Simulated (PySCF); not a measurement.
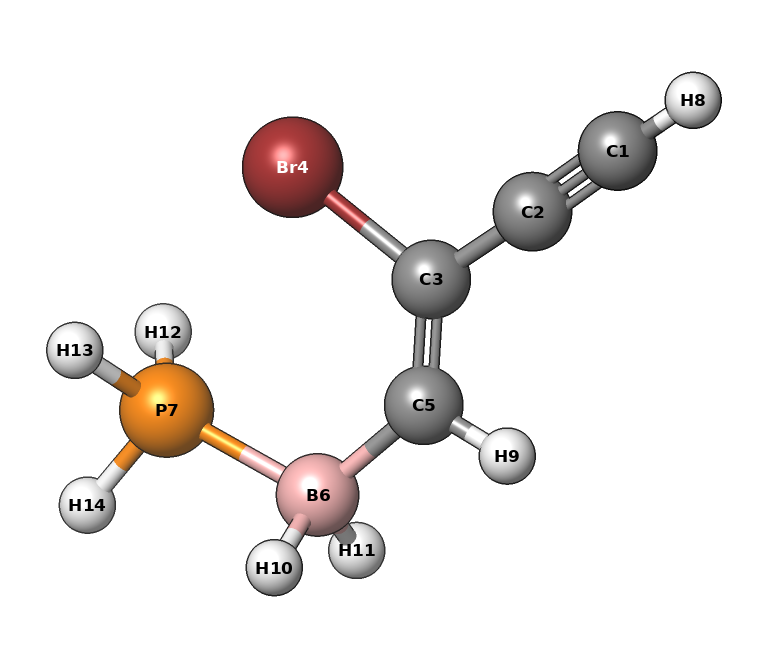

The geometry was computed by an optimisation with GFN2-xTB. No frequency run is at hand to confirm it as a minimum. Properties computed with B3LYP/pcJ-1 (pcSseg-1 on Br) indirect spin-spin coupling, non-relativistic, gas phase (PySCF 2.14.0). Isotopes: 11B, 13C, 1H, 31P.

Give the spin–spin coupling constants of these pairs, with the number of bonds between them: C5/B6, B6/H11, P7/H13, C3/B6, B6/H9, B6/H12, P7/H11, P7/H9.

```csv
pair,bonds apart,J (Hz)
"C5, B6",1,61.2
"B6, H11",1,112.0
"P7, H13",1,402.0
"C3, B6",2,−2.2
"B6, H9",2,2.9
"B6, H12",2,−0.6
"P7, H11",2,7.7
"P7, H9",3,46.3
```

The geometry is semi-empirical. Around B, Br, P such bond lengths and angles can be off by a tenth of an ångström or more and by several degrees, and values that hang on the shape move with them.

Cost: the PySCF run behind this (14 atoms in its input) took 3 min (wall time) on one thread of Arm Neoverse N1, with a peak memory of 1.1 GiB. The host was shared with other jobs, which can slow a run.
